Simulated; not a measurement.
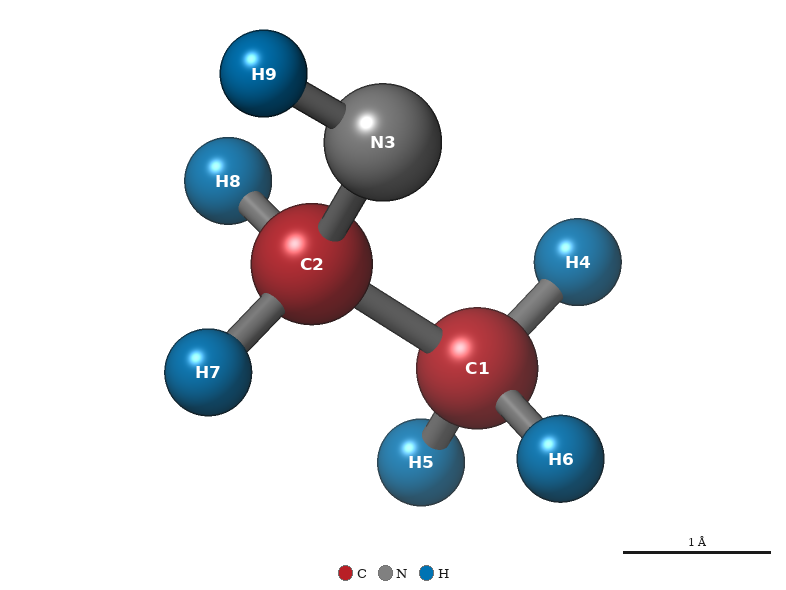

Source: calculation with the program.

The view is orthographic, and the bar gives the scale. The species is neutral and a spin doublet. Geometry: relaxed with PBE0-D4/def2-TZVP with one coordinate held away from its value at the minimum.

Write Cartesian coordinates in Å in the frame of the picture: x to the right, y up, z towards the viewer, origin at the mean of the atomic positions.

```xyz
9
C2H6N
C    0.65  -0.55  -0.59
C   -0.47   0.16   0.13
N    0.01   0.99   1.19
H    1.34   0.17  -1.04
H    0.27  -1.20  -1.39
H    1.22  -1.17   0.10
H   -1.18  -0.58   0.54
H   -1.04   0.73  -0.55
H   -0.80   1.46   1.60
```

Cost: the run behind this (9 atoms in its input) needed 7 s (wall time) on 4 threads (processor not recorded). The program was a development build.
